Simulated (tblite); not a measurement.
**HBS (hydrogen boron sulfide) at IPEA1-xTB**

Aim: the polarisability of HBS (hydrogen boron sulfide). Input form: a Python script.

Program for the calculation: tblite 0.8.0.

3 further runs of the same task are left out: 1 that didn't finish, 2 set aside as unsound or not needed.

## (1) The system as given

HBS has 3 atoms, charge 0, and is taken as a singlet. As SMILES, `B=S`. The coordinates come from a GFN2-xTB relaxation.

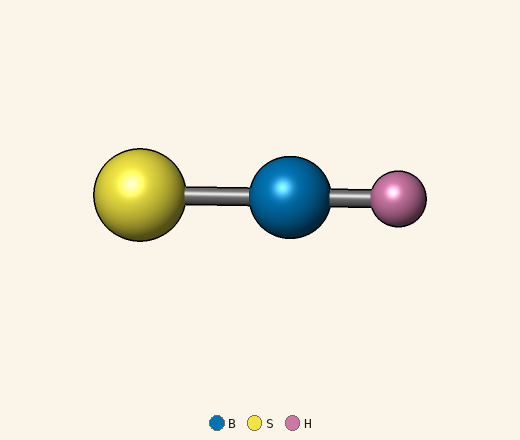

The structure, seen from a chosen angle (boron blue, sulfur yellow, hydrogen pink).

## (2) The response to a field at IPEA1-xTB

File xtb_job.py:

```python
import json
import numpy as np
from tblite.interface import Calculator
from tblite.library import ffi

symbols = ["B", "S", "H"]
numbers = np.array([5, 16, 1])
positions = np.array([  # bohr
    [-0.077535, -0.030425, 0.269362],
    [0.747047, 0.276864, -2.607180],
    [-0.669530, -0.246439, 2.337799],
])

def dipole(field):
    calc = Calculator("IPEA1-xTB", numbers, positions, charge=0, uhf=0)
    calc.set("verbosity", 0)
    calc.set("mixer-damping", 0.1)
    calc.set("accuracy", 0.01)
    calc.set("guess", 0)  # sad
    calc.set("max-iter", 100)
    calc.add("electric-field", ffi.new("double[3]", list(field)))
    return calc.singlepoint()

F = 0.002  # field step, atomic units
res = dipole([0.0, 0.0, 0.0])
alpha = np.array([(dipole(F * v).get('dipole') - dipole(-F * v).get('dipole')) / (2 * F) for v in np.eye(3)])
print(f"E = {res.get('energy'):.8f} Eh")
print("polarizability tensor (bohr^3)")
for row in alpha:
    print("".join(f"{v:12.4f}" for v in row))
w = np.linalg.eigvalsh((alpha + alpha.T) / 2)
print("principal values", np.round(w, 3), " isotropic %.3f" % w.mean())
out = {k: np.asarray(res.get(k)).tolist() for k in ("energy", "gradient", "charges", "dipole", "orbital-energies", "orbital-occupations")}
out.update(symbols=symbols, positions=(positions * 0.529177210903).tolist(), alpha=alpha.tolist())
json.dump(out, open("results.json", "w"))
```

Launch:

```bash
$ python xtb_job.py
```

Standard output:

```text
E = -5.85894359 Eh
polarizability tensor (bohr^3)
     26.0483      0.5894     -5.5134
      0.5894     24.6876     -2.0561
     -5.5129     -2.0559     43.6993
principal values [24.468 24.468 45.5  ]  isotropic 31.478
```

Wall time 0.18 s (1 thread of Intel Xeon Platinum 8488C (Sapphire Rapids), shared host).

## (3) Outcome

Level: IPEA1-xTB.

| quantity | value |
| --- | --- |
| total energy | -5.85894 Eh |
| dipole moment | 1.11 D |
| HOMO energy | -13.40 eV |
| LUMO energy | -6.90 eV |
| HOMO–LUMO gap | 6.50 eV |
| largest force on an atom | 1.298 eV/Å |
| mean static polarisability | 31.5 bohr³ |

**Reading.** Mulliken charges run from -0.07 on S2 to +0.06 on H3. The largest force is 1.30 eV/Å: the shape isn't a stationary point for this species at this level.
